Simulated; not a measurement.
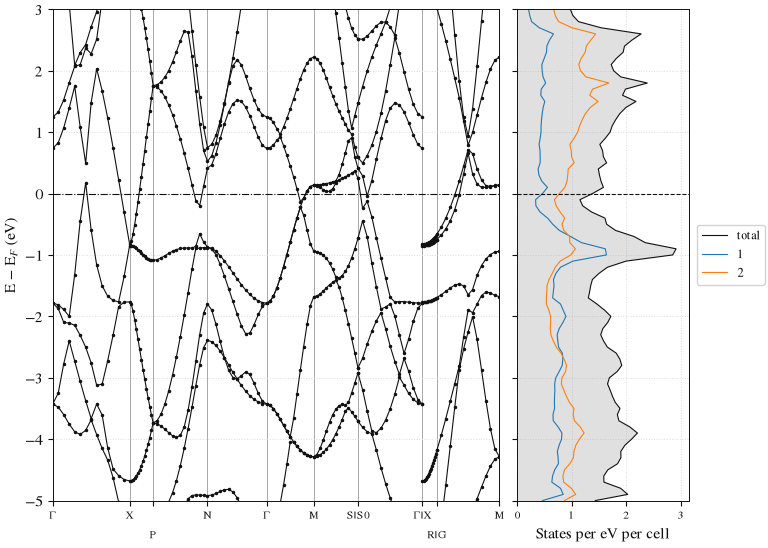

Band structure and density of states. Energies are counted from the Fermi level. The partial curves are projected on Löwdin-orthogonalised atomic shells.

System: As₂S, space group I4/mmm, 3 atoms in the cell.

Level of theory: DFT PBE, scalar-relativistic, plane waves, PAW, no spin polarisation, 18×18×18 k mesh, Gaussian smearing of 0.1 eV.

Q: The numbered curves are projections. Which is which? The candidates: As 4p, S 3p.

A: 1 is S 3p; 2 is As 4p.

Q: Metal, semiconductor or insulator?

A: A metal: 2 bands cross the Fermi level along this path.

The structure is an invented one, so it need not be a known or stable phase.

Timing: the PBE single point behind this (3 atoms in its input) took 31 s of wall time on one thread of AMD EPYC 9R45 (Zen 5), with a peak memory of 1.1 GiB. The host was shared with other jobs. The program was a development build.
